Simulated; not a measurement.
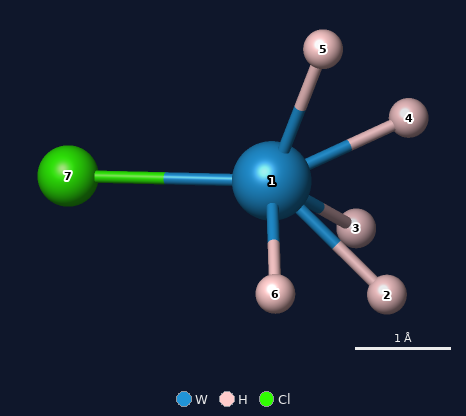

Figure 1. The structure as given in the input (ball-and-stick view, seen at a tilt; atoms are numbered from 1 in the order of the input). Sticks mark near contacts.

# Molecular dynamics, with input and output: WH₅Cl (part 1 of 4)

System: WH₅Cl.
Method: RKS PBE-D4/def2-SVP.

It belongs to a series of runs on one base structure; here: dynamics from the last frame of an earlier run. Figures and captions count atoms from 1; the log counts them from 0 in places.

**The input**
```yaml
crystal:
  periodic: [false, false, false]
  atoms:
    - { symbol: W, position_ang: [0.080327, 0.027033, -0.429419] }
    - { symbol: H, position_ang: [1.344805, 0.712929, 0.485495] }
    - { symbol: H, position_ang: [0.272094, 1.634331, 0.014032] }
    - { symbol: H, position_ang: [-0.521481, 0.718284, 0.9572] }
    - { symbol: H, position_ang: [-0.89883, -1.036083, 0.568754] }
    - { symbol: H, position_ang: [1.593242, -0.875881, -0.316239] }
    - { symbol: Cl, position_ang: [-0.452782, 0.145689, -2.643992] }
basis:
  gaussian: { orbitals: def2-SVP }
hamiltonian:
  xc: pbe
  dispersion: d4
md:
  timestep: 0.5
  n_steps: 250
  ensemble: nvt_nose_hoover
  temperature: 1000.0
  initial_velocities: maxwell_boltzmann
  seed: 908818
```

Launched with:
```bash
dft run input.yaml --threads 2 --pin off --max-ram 3072MiB --backend cpu --events-out ev --progress --plain --runs-dir out
```

**Output**
```
Engine: dft, x86_64-unknown-linux-gnu
Functional definition: PBE
  parameter kappa = 0.804
  parameter beta = 0.06672455060314922
  exchange = pbe_x(kappa = kappa, mu = beta*pi^2/3)
  correlation = pbe_c(beta = beta)
792 factors; their error is unknown
mean field evaluation 1: about -14418.2528 eV, gradient 2.5e1 eV
mean field evaluation 2: about -14416.6268 eV, gradient 3.5e1 eV
mean field evaluation 4: about -14420.2146 eV, gradient 2.3e0 eV
mean field evaluation 8: about -14420.2295 eV, gradient 1.1e-1 eV
mean field evaluation 16: about -14420.1858 eV, gradient 1.2e-4 eV
mean field -14420.18575633 eV, -529.9320521922 hartree, gradient 5.8e-5 eV, S^2 0.000000; 0 other end points of the search recorded, 0 dependent functions left out
the calculation of the forces begins
reference -14420.18581314 eV, -529.9320542799 hartree; 18, 18 occupied and 57, 57 virtual orbitals, 792 factors
md step     0: t =     0.00 fs  T =  1000.0 K  F+E_penalty+E_count = -14420.32957686 eV  E_kin = 0.646300 eV  conserved = -14419.68327687 eV  (27 SCF iters)
these checks for a lower state are left out or cut short: starts, cluster_reference, orbital_swaps, neighbouring_geometries, increment
792 factors; their error is unknown
mean field -14420.14380032 eV, -529.9305103372 hartree, gradient 1.0e-5 eV, S^2 0.000000; 0 other end points of the search recorded, 0 dependent functions left out
the calculation of the forces begins
reference -14420.14385722 eV, -529.9305124284 hartree; 18, 18 occupied and 57, 57 virtual orbitals, 792 factors
md step     1: t =     0.50 fs  T =   934.8 K  F+E_penalty+E_count = -14420.28724271 eV  E_kin = 0.604159 eV  conserved = -14419.68308418 eV  (31 SCF iters, 13 dispersion substeps)
[... from here on the SCF iterations and repeated set-up lines of each step are left out, up to the last step ...]
md step     2: t =     1.00 fs  T =   862.0 K  F+E_penalty+E_count = -14420.23995663 eV  E_kin = 0.557083 eV  conserved = -14419.68287611 eV  (31 SCF iters, 13 dispersion substeps)
md step     3: t =     1.50 fs  T =   786.5 K  F+E_penalty+E_count = -14420.19095766 eV  E_kin = 0.508289 eV  conserved = -14419.68267618 eV  (32 SCF iters, 13 dispersion substeps)
md step     4: t =     2.00 fs  T =   713.1 K  F+E_penalty+E_count = -14420.14337747 eV  E_kin = 0.460894 eV  conserved = -14419.68250137 eV  (31 SCF iters, 13 dispersion substeps)
md step     5: t =     2.50 fs  T =   646.2 K  F+E_penalty+E_count = -14420.09996568 eV  E_kin = 0.417637 eV  conserved = -14419.68236217 eV  (33 SCF iters, 13 dispersion substeps)
md step     6: t =     3.00 fs  T =   589.1 K  F+E_penalty+E_count = -14420.06291650 eV  E_kin = 0.380708 eV  conserved = -14419.68226372 eV  (33 SCF iters, 13 dispersion substeps)
md step     7: t =     3.50 fs  T =   544.1 K  F+E_penalty+E_count = -14420.03377799 eV  E_kin = 0.351652 eV  conserved = -14419.68220793 eV  (32 SCF iters, 13 dispersion substeps)
md step     8: t =     4.00 fs  T =   512.7 K  F+E_penalty+E_count = -14420.01341846 eV  E_kin = 0.331339 eV  conserved = -14419.68219460 eV  (31 SCF iters, 13 dispersion substeps)
md step     9: t =     4.50 fs  T =   495.1 K  F+E_penalty+E_count = -14420.00203083 eV  E_kin = 0.319963 eV  conserved = -14419.68222187 eV  (31 SCF iters, 13 dispersion substeps)
md step    10: t =     5.00 fs  T =   490.6 K  F+E_penalty+E_count = -14419.99916444 eV  E_kin = 0.317078 eV  conserved = -14419.68228695 eV  (31 SCF iters, 13 dispersion substeps)
md step    11: t =     5.50 fs  T =   497.7 K  F+E_penalty+E_count = -14420.00377973 eV  E_kin = 0.321650 eV  conserved = -14419.68238469 eV  (32 SCF iters, 13 dispersion substeps)
md step    12: t =     6.00 fs  T =   513.9 K  F+E_penalty+E_count = -14420.01433770 eV  E_kin = 0.332150 eV  conserved = -14419.68250765 eV  (31 SCF iters, 13 dispersion substeps)
md step    13: t =     6.50 fs  T =   536.4 K  F+E_penalty+E_count = -14420.02893227 eV  E_kin = 0.346682 eV  conserved = -14419.68264435 eV  (32 SCF iters, 13 dispersion substeps)
md step    14: t =     7.00 fs  T =   561.9 K  F+E_penalty+E_count = -14420.04547938 eV  E_kin = 0.363181 eV  conserved = -14419.68277958 eV  (32 SCF iters, 13 dispersion substeps)
md step    15: t =     7.50 fs  T =   587.4 K  F+E_penalty+E_count = -14420.06196013 eV  E_kin = 0.379644 eV  conserved = -14419.68289589 eV  (32 SCF iters, 13 dispersion substeps)
md step    16: t =     8.00 fs  T =   610.3 K  F+E_penalty+E_count = -14420.07669627 eV  E_kin = 0.394412 eV  conserved = -14419.68297535 eV  (32 SCF iters, 13 dispersion substeps)
md step    17: t =     8.50 fs  T =   628.9 K  F+E_penalty+E_count = -14420.08861794 eV  E_kin = 0.406427 eV  conserved = -14419.68300515 eV  (28 SCF iters, 13 dispersion substeps)
md step    18: t =     9.00 fs  T =   642.8 K  F+E_penalty+E_count = -14420.09745506 eV  E_kin = 0.415422 eV  conserved = -14419.68298071 eV  (31 SCF iters, 13 dispersion substeps)
md step    19: t =     9.50 fs  T =   652.9 K  F+E_penalty+E_count = -14420.10379212 eV  E_kin = 0.421974 eV  conserved = -14419.68290879 eV  (31 SCF iters, 13 dispersion substeps)
md step    20: t =    10.00 fs  T =   661.3 K  F+E_penalty+E_count = -14420.10894611 eV  E_kin = 0.427383 eV  conserved = -14419.68280745 eV  (31 SCF iters, 13 dispersion substeps)
md step    21: t =    10.50 fs  T =   670.6 K  F+E_penalty+E_count = -14420.11467612 eV  E_kin = 0.433382 eV  conserved = -14419.68270155 eV  (32 SCF iters, 13 dispersion substeps)
md step    22: t =    11.00 fs  T =   683.5 K  F+E_penalty+E_count = -14420.12278697 eV  E_kin = 0.441749 eV  conserved = -14419.68261707 eV  (32 SCF iters, 13 dispersion substeps)
md step    23: t =    11.50 fs  T =   702.3 K  F+E_penalty+E_count = -14420.13471391 eV  E_kin = 0.453901 eV  conserved = -14419.68257640 eV  (31 SCF iters, 13 dispersion substeps)
md step    24: t =    12.00 fs  T =   728.0 K  F+E_penalty+E_count = -14420.15116723 eV  E_kin = 0.470533 eV  conserved = -14419.68259456 eV  (31 SCF iters, 13 dispersion substeps)
md step    25: t =    12.50 fs  T =   760.3 K  F+E_penalty+E_count = -14420.17189335 eV  E_kin = 0.491388 eV  conserved = -14419.68267718 eV  (31 SCF iters, 13 dispersion substeps)
md step    26: t =    13.00 fs  T =   797.1 K  F+E_penalty+E_count = -14420.19558978 eV  E_kin = 0.515171 eV  conserved = -14419.68281800 eV  (31 SCF iters, 13 dispersion substeps)
md step    27: t =    13.50 fs  T =   835.0 K  F+E_penalty+E_count = -14420.22000885 eV  E_kin = 0.539654 eV  conserved = -14419.68299739 eV  (31 SCF iters, 13 dispersion substeps)
md step    28: t =    14.00 fs  T =   869.5 K  F+E_penalty+E_count = -14420.24226875 eV  E_kin = 0.561986 eV  conserved = -14419.68318437 eV  (31 SCF iters, 13 dispersion substeps)
md step    29: t =    14.50 fs  T =   896.1 K  F+E_penalty+E_count = -14420.25934090 eV  E_kin = 0.579173 eV  conserved = -14419.68334252 eV  (31 SCF iters, 13 dispersion substeps)
md step    30: t =    15.00 fs  T =   910.8 K  F+E_penalty+E_count = -14420.26861644 eV  E_kin = 0.588633 eV  conserved = -14419.68343986 eV  (32 SCF iters, 13 dispersion substeps)
md step    31: t =    15.50 fs  T =   910.9 K  F+E_penalty+E_count = -14420.26840538 eV  E_kin = 0.588691 eV  conserved = -14419.68345787 eV  (32 SCF iters, 13 dispersion substeps)
md step    32: t =    16.00 fs  T =   895.7 K  F+E_penalty+E_count = -14420.25823248 eV  E_kin = 0.578868 eV  conserved = -14419.68339597 eV  (32 SCF iters, 13 dispersion substeps)
md step    33: t =    16.50 fs  T =   866.3 K  F+E_penalty+E_count = -14420.23886088 eV  E_kin = 0.559906 eV  conserved = -14419.68327028 eV  (31 SCF iters, 13 dispersion substeps)
md step    34: t =    17.00 fs  T =   825.5 K  F+E_penalty+E_count = -14420.21206441 eV  E_kin = 0.533550 eV  conserved = -14419.68310628 eV  (31 SCF iters, 13 dispersion substeps)
md step    35: t =    17.50 fs  T =   777.0 K  F+E_penalty+E_count = -14420.18024537 eV  E_kin = 0.502172 eV  conserved = -14419.68293179 eV  (28 SCF iters, 13 dispersion substeps)
md step    36: t =    18.00 fs  T =   724.7 K  F+E_penalty+E_count = -14420.14601244 eV  E_kin = 0.468357 eV  conserved = -14419.68277003 eV  (30 SCF iters, 13 dispersion substeps)
md step    37: t =    18.50 fs  T =   672.4 K  F+E_penalty+E_count = -14420.11181944 eV  E_kin = 0.434542 eV  conserved = -14419.68263632 eV  (31 SCF iters, 13 dispersion substeps)
md step    38: t =    19.00 fs  T =   623.2 K  F+E_penalty+E_count = -14420.07971934 eV  E_kin = 0.402774 eV  conserved = -14419.68253767 eV  (30 SCF iters, 13 dispersion substeps)
md step    39: t =    19.50 fs  T =   579.6 K  F+E_penalty+E_count = -14420.05124289 eV  E_kin = 0.374584 eV  conserved = -14419.68247464 eV  (31 SCF iters, 13 dispersion substeps)
md step    40: t =    20.00 fs  T =   543.0 K  F+E_penalty+E_count = -14420.02737885 eV  E_kin = 0.350968 eV  conserved = -14419.68244370 eV  (30 SCF iters, 13 dispersion substeps)
md step    41: t =    20.50 fs  T =   514.4 K  F+E_penalty+E_count = -14420.00861955 eV  E_kin = 0.332426 eV  conserved = -14419.68243964 eV  (31 SCF iters, 13 dispersion substeps)
md step    42: t =    21.00 fs  T =   493.6 K  F+E_penalty+E_count = -14419.99503687 eV  E_kin = 0.319036 eV  conserved = -14419.68245711 eV  (30 SCF iters, 13 dispersion substeps)
md step    43: t =    21.50 fs  T =   480.5 K  F+E_penalty+E_count = -14419.98636522 eV  E_kin = 0.310542 eV  conserved = -14419.68249159 eV  (30 SCF iters, 13 dispersion substeps)
md step    44: t =    22.00 fs  T =   474.1 K  F+E_penalty+E_count = -14419.98207910 eV  E_kin = 0.306424 eV  conserved = -14419.68253868 eV  (30 SCF iters, 13 dispersion substeps)
md step    45: t =    22.50 fs  T =   473.4 K  F+E_penalty+E_count = -14419.98146711 eV  E_kin = 0.305980 eV  conserved = -14419.68259397 eV  (31 SCF iters, 13 dispersion substeps)
md step    46: t =    23.00 fs  T =   477.2 K  F+E_penalty+E_count = -14419.98370761 eV  E_kin = 0.308394 eV  conserved = -14419.68265218 eV  (30 SCF iters, 13 dispersion substeps)
md step    47: t =    23.50 fs  T =   484.0 K  F+E_penalty+E_count = -14419.98795789 eV  E_kin = 0.312832 eV  conserved = -14419.68270650 eV  (30 SCF iters, 13 dispersion substeps)
md step    48: t =    24.00 fs  T =   492.9 K  F+E_penalty+E_count = -14419.99346539 eV  E_kin = 0.318553 eV  conserved = -14419.68274815 eV  (30 SCF iters, 13 dispersion substeps)
md step    49: t =    24.50 fs  T =   502.9 K  F+E_penalty+E_count = -14419.99970287 eV  E_kin = 0.325039 eV  conserved = -14419.68276760 eV  (31 SCF iters, 13 dispersion substeps)
md step    50: t =    25.00 fs  T =   513.9 K  F+E_penalty+E_count = -14420.00651137 eV  E_kin = 0.332141 eV  conserved = -14419.68275679 eV  (30 SCF iters, 13 dispersion substeps)
md step    51: t =    25.50 fs  T =   526.4 K  F+E_penalty+E_count = -14420.01421523 eV  E_kin = 0.340187 eV  conserved = -14419.68271241 eV  (30 SCF iters, 13 dispersion substeps)
md step    52: t =    26.00 fs  T =   541.6 K  F+E_penalty+E_count = -14420.02365741 eV  E_kin = 0.350016 eV  conserved = -14419.68263960 eV  (32 SCF iters, 13 dispersion substeps)
md step    53: t =    26.50 fs  T =   561.5 K  F+E_penalty+E_count = -14420.03610451 eV  E_kin = 0.362882 eV  conserved = -14419.68255367 eV  (31 SCF iters, 13 dispersion substeps)
md step    54: t =    27.00 fs  T =   588.3 K  F+E_penalty+E_count = -14420.05299913 eV  E_kin = 0.380207 eV  conserved = -14419.68247815 eV  (29 SCF iters, 13 dispersion substeps)
md step    55: t =    27.50 fs  T =   623.9 K  F+E_penalty+E_count = -14420.07558973 eV  E_kin = 0.403220 eV  conserved = -14419.68244003 eV  (31 SCF iters, 13 dispersion substeps)
md step    56: t =    28.00 fs  T =   669.3 K  F+E_penalty+E_count = -14420.10451910 eV  E_kin = 0.432546 eV  conserved = -14419.68246098 eV  (31 SCF iters, 13 dispersion substeps)
md step    57: t =    28.50 fs  T =   723.9 K  F+E_penalty+E_count = -14420.13949021 eV  E_kin = 0.467884 eV  conserved = -14419.68255123 eV  (30 SCF iters, 13 dispersion substeps)
md step    58: t =    29.00 fs  T =   785.8 K  F+E_penalty+E_count = -14420.17911078 eV  E_kin = 0.507854 eV  conserved = -14419.68270582 eV  (30 SCF iters, 13 dispersion substeps)
md step    59: t =    29.50 fs  T =   851.1 K  F+E_penalty+E_count = -14420.22097017 eV  E_kin = 0.550066 eV  conserved = -14419.68290531 eV  (31 SCF iters, 13 dispersion substeps)
md step    60: t =    30.00 fs  T =   915.1 K  F+E_penalty+E_count = -14420.26193535 eV  E_kin = 0.591417 eV  conserved = -14419.68312071 eV  (30 SCF iters, 13 dispersion substeps)
md step    61: t =    30.50 fs  T =   972.5 K  F+E_penalty+E_count = -14420.29859813 eV  E_kin = 0.628527 eV  conserved = -14419.68331907 eV  (30 SCF iters, 13 dispersion substeps)
md step    62: t =    31.00 fs  T =  1018.5 K  F+E_penalty+E_count = -14420.32778418 eV  E_kin = 0.658246 eV  conserved = -14419.68347003 eV  (30 SCF iters, 13 dispersion substeps)
md step    63: t =    31.50 fs  T =  1049.2 K  F+E_penalty+E_count = -14420.34702669 eV  E_kin = 0.678117 eV  conserved = -14419.68355069 eV  (30 SCF iters, 13 dispersion substeps)
md step    64: t =    32.00 fs  T =  1062.6 K  F+E_penalty+E_count = -14420.35492186 eV  E_kin = 0.686738 eV  conserved = -14419.68355035 eV  (30 SCF iters, 13 dispersion substeps)
md step    65: t =    32.50 fs  T =  1058.2 K  F+E_penalty+E_count = -14420.35130099 eV  E_kin = 0.683922 eV  conserved = -14419.68347238 eV  (30 SCF iters, 13 dispersion substeps)
md step    66: t =    33.00 fs  T =  1037.7 K  F+E_penalty+E_count = -14420.33719117 eV  E_kin = 0.670669 eV  conserved = -14419.68333251 eV  (31 SCF iters, 13 dispersion substeps)
md step    67: t =    33.50 fs  T =  1004.1 K  F+E_penalty+E_count = -14420.31458350 eV  E_kin = 0.648938 eV  conserved = -14419.68315530 eV  (31 SCF iters, 13 dispersion substeps)
md step    68: t =    34.00 fs  T =   961.3 K  F+E_penalty+E_count = -14420.28606863 eV  E_kin = 0.621284 eV  conserved = -14419.68296767 eV  (32 SCF iters, 13 dispersion substeps)
md step    69: t =    34.50 fs  T =   913.6 K  F+E_penalty+E_count = -14420.25442847 eV  E_kin = 0.590463 eV  conserved = -14419.68279389 eV  (32 SCF iters, 13 dispersion substeps)
md step    70: t =    35.00 fs  T =   865.0 K  F+E_penalty+E_count = -14420.22226764 eV  E_kin = 0.559061 eV  conserved = -14419.68265063 eV  (32 SCF iters, 13 dispersion substeps)
md step    71: t =    35.50 fs  T =   818.9 K  F+E_penalty+E_count = -14420.19174858 eV  E_kin = 0.529233 eV  conserved = -14419.68254660 eV  (31 SCF iters, 13 dispersion substeps)
md step    72: t =    36.00 fs  T =   777.6 K  F+E_penalty+E_count = -14420.16445035 eV  E_kin = 0.502561 eV  conserved = -14419.68248277 eV  (32 SCF iters, 13 dispersion substeps)
md step    73: t =    36.50 fs  T =   742.7 K  F+E_penalty+E_count = -14420.14134302 eV  E_kin = 0.480024 eV  conserved = -14419.68245493 eV  (28 SCF iters, 13 dispersion substeps)
md step    74: t =    37.00 fs  T =   714.9 K  F+E_penalty+E_count = -14420.12284391 eV  E_kin = 0.462050 eV  conserved = -14419.68245598 eV  (31 SCF iters, 13 dispersion substeps)
md step    75: t =    37.50 fs  T =   694.1 K  F+E_penalty+E_count = -14420.10891876 eV  E_kin = 0.448619 eV  conserved = -14419.68247861 eV  (32 SCF iters, 13 dispersion substeps)
md step    76: t =    38.00 fs  T =   679.8 K  F+E_penalty+E_count = -14420.09919403 eV  E_kin = 0.439368 eV  conserved = -14419.68251612 eV  (31 SCF iters, 13 dispersion substeps)
md step    77: t =    38.50 fs  T =   671.1 K  F+E_penalty+E_count = -14420.09306208 eV  E_kin = 0.433700 eV  conserved = -14419.68256308 eV  (32 SCF iters, 13 dispersion substeps)
md step    78: t =    39.00 fs  T =   666.7 K  F+E_penalty+E_count = -14420.08977122 eV  E_kin = 0.430871 eV  conserved = -14419.68261483 eV  (32 SCF iters, 13 dispersion substeps)
md step    79: t =    39.50 fs  T =   665.4 K  F+E_penalty+E_count = -14420.08850439 eV  E_kin = 0.430071 eV  conserved = -14419.68266700 eV  (31 SCF iters, 13 dispersion substeps)
md step    80: t =    40.00 fs  T =   666.1 K  F+E_penalty+E_count = -14420.08845545 eV  E_kin = 0.430502 eV  conserved = -14419.68271499 eV  (31 SCF iters, 13 dispersion substeps)
md step    81: t =    40.50 fs  T =   667.6 K  F+E_penalty+E_count = -14420.08891255 eV  E_kin = 0.431458 eV  conserved = -14419.68275257 eV  (31 SCF iters, 13 dispersion substeps)
md step    82: t =    41.00 fs  T =   669.1 K  F+E_penalty+E_count = -14420.08935892 eV  E_kin = 0.432431 eV  conserved = -14419.68277255 eV  (31 SCF iters, 13 dispersion substeps)
md step    83: t =    41.50 fs  T =   670.3 K  F+E_penalty+E_count = -14420.08958566 eV  E_kin = 0.433218 eV  conserved = -14419.68276796 eV  (31 SCF iters, 13 dispersion substeps)
md step    84: t =    42.00 fs  T =   671.6 K  F+E_penalty+E_count = -14420.08979556 eV  E_kin = 0.434026 eV  conserved = -14419.68273449 eV  (30 SCF iters, 13 dispersion substeps)
md step    85: t =    42.50 fs  T =   673.9 K  F+E_penalty+E_count = -14420.09065748 eV  E_kin = 0.435522 eV  conserved = -14419.68267483 eV  (30 SCF iters, 13 dispersion substeps)
md step    86: t =    43.00 fs  T =   678.9 K  F+E_penalty+E_count = -14420.09325477 eV  E_kin = 0.438779 eV  conserved = -14419.68260104 eV  (31 SCF iters, 13 dispersion substeps)
md step    87: t =    43.50 fs  T =   688.7 K  F+E_penalty+E_count = -14420.09888675 eV  E_kin = 0.445078 eV  conserved = -14419.68253502 eV  (32 SCF iters, 13 dispersion substeps)
md step    88: t =    44.00 fs  T =   704.9 K  F+E_penalty+E_count = -14420.10872195 eV  E_kin = 0.455565 eV  conserved = -14419.68250434 eV  (32 SCF iters, 13 dispersion substeps)
md step    89: t =    44.50 fs  T =   728.5 K  F+E_penalty+E_count = -14420.12337052 eV  E_kin = 0.470830 eV  conserved = -14419.68253338 eV  (32 SCF iters, 13 dispersion substeps)
md step    90: t =    45.00 fs  T =   759.0 K  F+E_penalty+E_count = -14420.14250813 eV  E_kin = 0.490547 eV  conserved = -14419.68263320 eV  (32 SCF iters, 13 dispersion substeps)
md step    91: t =    45.50 fs  T =   794.2 K  F+E_penalty+E_count = -14420.16470302 eV  E_kin = 0.513297 eV  conserved = -14419.68279418 eV  (28 SCF iters, 13 dispersion substeps)
md step    92: t =    46.00 fs  T =   830.4 K  F+E_penalty+E_count = -14420.18754884 eV  E_kin = 0.536706 eV  conserved = -14419.68298724 eV  (32 SCF iters, 13 dispersion substeps)
md step    93: t =    46.50 fs  T =   863.2 K  F+E_penalty+E_count = -14420.20809168 eV  E_kin = 0.557858 eV  conserved = -14419.68317279 eV  (31 SCF iters, 13 dispersion substeps)
md step    94: t =    47.00 fs  T =   887.9 K  F+E_penalty+E_count = -14420.22342176 eV  E_kin = 0.573875 eV  conserved = -14419.68331363 eV  (31 SCF iters, 13 dispersion substeps)
md step    95: t =    47.50 fs  T =   901.2 K  F+E_penalty+E_count = -14420.23123777 eV  E_kin = 0.582469 eV  conserved = -14419.68338631 eV  (31 SCF iters, 13 dispersion substeps)
md step    96: t =    48.00 fs  T =   901.0 K  F+E_penalty+E_count = -14420.23022061 eV  E_kin = 0.582315 eV  conserved = -14419.68338476 eV  (31 SCF iters, 13 dispersion substeps)
md step    97: t =    48.50 fs  T =   886.8 K  F+E_penalty+E_count = -14420.22015035 eV  E_kin = 0.573171 eV  conserved = -14419.68331849 eV  (31 SCF iters, 13 dispersion substeps)
md step    98: t =    49.00 fs  T =   859.9 K  F+E_penalty+E_count = -14420.20179106 eV  E_kin = 0.555769 eV  conserved = -14419.68320627 eV  (31 SCF iters, 13 dispersion substeps)
md step    99: t =    49.50 fs  T =   822.5 K  F+E_penalty+E_count = -14420.17662671 eV  E_kin = 0.531561 eV  conserved = -14419.68307004 eV  (32 SCF iters, 13 dispersion substeps)
md step   100: t =    50.00 fs  T =   777.3 K  F+E_penalty+E_count = -14420.14654024 eV  E_kin = 0.502400 eV  conserved = -14419.68293030 eV  (31 SCF iters, 13 dispersion substeps)
md step   101: t =    50.50 fs  T =   727.6 K  F+E_penalty+E_count = -14420.11350948 eV  E_kin = 0.470243 eV  conserved = -14419.68280249 eV  (32 SCF iters, 13 dispersion substeps)
md step   102: t =    51.00 fs  T =   676.0 K  F+E_penalty+E_count = -14420.07936947 eV  E_kin = 0.436914 eV  conserved = -14419.68269588 eV  (31 SCF iters, 13 dispersion substeps)
md step   103: t =    51.50 fs  T =   625.0 K  F+E_penalty+E_count = -14420.04566456 eV  E_kin = 0.403952 eV  conserved = -14419.68261348 eV  (31 SCF iters, 13 dispersion substeps)
md step   104: t =    52.00 fs  T =   576.5 K  F+E_penalty+E_count = -14420.01359412 eV  E_kin = 0.372562 eV  conserved = -14419.68255305 eV  (30 SCF iters, 13 dispersion substeps)
md step   105: t =    52.50 fs  T =   531.7 K  F+E_penalty+E_count = -14419.98403742 eV  E_kin = 0.343629 eV  conserved = -14419.68250946 eV  (30 SCF iters, 13 dispersion substeps)
```

The PBE-D4/def2-SVP dynamics run behind this (7 atoms in its input) took 3.9 min on 2 threads of AMD EPYC 7R43 (Zen 3), with a peak memory of 0.16 GiB. The host was shared, and the program was a development build.
